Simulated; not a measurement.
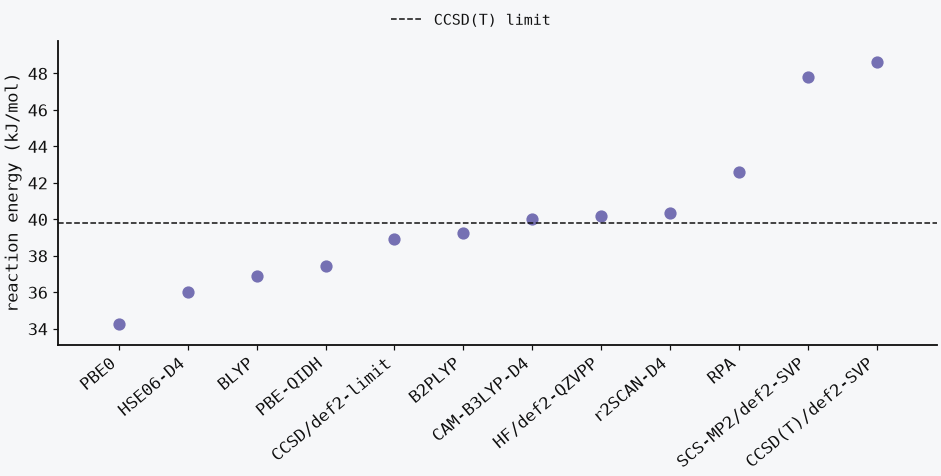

Electronic reaction energy of C₂H₈BNO₂ (COB(N)OC) + NH₃ (N) → CH₇BN₂O (COB(N)N) + CH₄O (CO) (SMILES in brackets) at several levels (functionals in def2-TZVPP unless a basis is named), isolated molecules at PBE0-D4 triple-zeta geometries, minima by their frequencies, no zero-point or thermal terms. The line is frozen-core CCSD(T) at the basis limit (MP2 extrapolated from triple and quadruple zeta, plus CCSD(T) less MP2 in a smaller set). PBE-QIDH, B2PLYP and RPA hold a correlation term that converges slowly with the basis, so part of the distance to the limit is basis error. No dispersion term is added to PBE0, BLYP, PBE-QIDH and B2PLYP. The distance of SCS-MP2/def2-SVP and CCSD(T)/def2-SVP to the limit includes basis error.

> What range do the values span, the line included?

From 34.3 kJ/mol (PBE0) to 48.6 kJ/mol (CCSD(T)/def2-SVP).

> Give the values.

```tsv
level	kJ/mol	less CCSD(T) limit
PBE0	34.3	−5.6
HSE06-D4	36.0	−3.8
BLYP	36.9	−2.9
PBE-QIDH	37.4	−2.4
CCSD/def2-limit	38.9	−0.9
B2PLYP	39.3	−0.5
CAM-B3LYP-D4	40.0	0.2
HF/def2-QZVPP	40.2	0.3
r2SCAN-D4	40.3	0.5
RPA	42.6	2.8
SCS-MP2/def2-SVP	47.8	8.0
CCSD(T)/def2-SVP	48.6	8.8
CCSD(T) limit	39.8	0.0
```

Note: one conformer of each flexible molecule.
